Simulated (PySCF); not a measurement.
Excited-state calculation, with input and output: C3H8F3GeN

System: C3H8F3GeN.
Method: TDA PW91/pcSseg-1, vertical, gas phase, core orbitals frozen in the response (PySCF 2.14.0).

Some settings of this run were made unusual or wrong on purpose. The geometry comes from this level: GFN2-xTB.

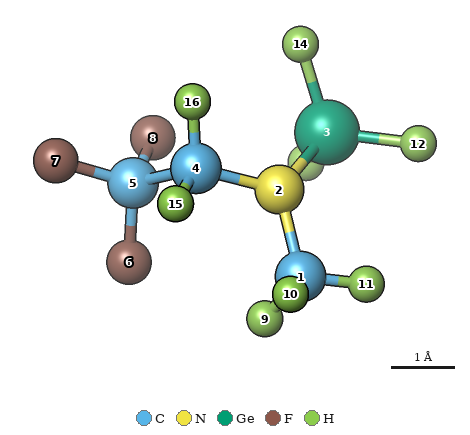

Fig. 1: The input geometry (ball-and-stick view, seen at a tilt; atoms are numbered from 1 in the order of the input). Sticks mark near contacts. Bond lengths as drawn: C–C 1.53 Å, C–F 1.34 to 1.35 Å, C–H 1.09 to 1.10 Å, C–N 1.43 to 1.45 Å, Ge–H 1.49 to 1.50 Å and Ge–N 1.84 Å.

Input file:
```
{"job": {"kind": "uv", "xc": "PW91", "basis": "pcSseg-1", "nstates": 1, "ntriplets": 5, "tda": true, "scf": {"damp": 0.9, "max_cycle": 94}}, "charge": 0, "multiplicity": 1}
C      0.383059     1.727959     0.160276
N      0.624093     0.351652    -0.230421
Ge     1.416401    -0.782943     0.977886
C     -0.354961    -0.197312    -1.118049
C     -1.569314    -0.774081    -0.397860
F     -2.234639     0.122889     0.339553
F     -2.456580    -1.313238    -1.245024
F     -1.198459    -1.756292     0.450321
H     -0.533218     1.863691     0.743351
H      0.325334     2.358808    -0.730468
H      1.226804     2.057457     0.765846
H      2.690794    -0.079907     1.322884
H      0.642740    -1.050304     2.235942
H      1.659909    -2.041102     0.214567
H     -0.712021     0.556321    -1.827450
H      0.082460    -1.034654    -1.672765
```

The first line tells a small driver script what to run in PySCF; the rest is the geometry in Å.

Run on 1 CPU thread, shared host.

Run as:
```bash
OMP_NUM_THREADS=1 python <driver script> task.json out
```

Output:
```
damping 0.90 in the first 6 cycles
final grid: 135448 points
cycle   1  E = -2549.9530680131  dE =  3.438e-01  |g| = 1.421e+00  |ddm| = 3.628e+00
cycle   2  E = -2550.0513967477  dE = -9.833e-02  |g| = 1.070e+00  |ddm| = 1.744e-01
cycle   3  E = -2550.1050349806  dE = -5.364e-02  |g| = 8.131e-01  |ddm| = 1.311e-01
cycle   4  E = -2550.1342829370  dE = -2.925e-02  |g| = 6.239e-01  |ddm| = 9.826e-02
cycle   5  E = -2550.1502921158  dE = -1.601e-02  |g| = 4.844e-01  |ddm| = 7.365e-02
cycle   6  E = -2550.1194792733  dE =  3.081e-02  |g| = 6.352e-01  |ddm| = 5.826e-01
cycle   7  E = -2550.0125929467  dE =  1.069e-01  |g| = 1.064e+00  |ddm| = 9.109e-01
cycle   8  E = -2550.1694991703  dE = -1.569e-01  |g| = 9.492e-02  |ddm| = 6.178e-01
cycle   9  E = -2550.1710424857  dE = -1.543e-03  |g| = 2.469e-02  |ddm| = 9.406e-02
cycle  10  E = -2550.1711481753  dE = -1.057e-04  |g| = 9.831e-03  |ddm| = 2.967e-02
cycle  11  E = -2550.1711630542  dE = -1.488e-05  |g| = 2.177e-03  |ddm| = 8.469e-03
cycle  12  E = -2550.1711640070  dE = -9.529e-07  |g| = 3.615e-04  |ddm| = 2.366e-03
cycle  13  E = -2550.1711640368  dE = -2.974e-08  |g| = 1.194e-04  |ddm| = 4.921e-04
cycle  14  E = -2550.1711640389  dE = -2.145e-09  |g| = 5.598e-05  |ddm| = 1.037e-04
cycle  15  E = -2550.1711640394  dE = -4.857e-10  |g| = 9.670e-06  |ddm| = 3.847e-05
converged SCF energy = -2550.1711640394

Static polarisability (au): isotropic 70.059, principal 61.715 71.404 77.059

Singlet excitations
state   eV       nm        f      main configurations
  1   5.2469    236.3   0.00502   H->L 0.98

Triplet excitations (Tamm-Dancoff, eV): 4.9905 5.6999 6.2207 6.3393 6.5902
```

What the run reported:

| quantity | value |
| --- | --- |
| outcome | converged |
| total energy | −2550.171164 hartree |
| HOMO | −5.34 eV |
| LUMO | −0.20 eV |
| dipole moment | 1.48 D |
| mean polarisability | 70.06 a.u. |
| lowest singlet excitation | 5.25 eV |
| wall time | 47 s |
| peak memory | 0.84 GiB |

What went wrong:

Some settings of this run were drawn to be unusual or wrong. It converged; results that depend on the unusual settings are not reference values. Spin–orbit coupling is left out, which matters for the heavy atoms.

Hardware: one thread of Arm Neoverse V1. The machine was shared with other jobs.
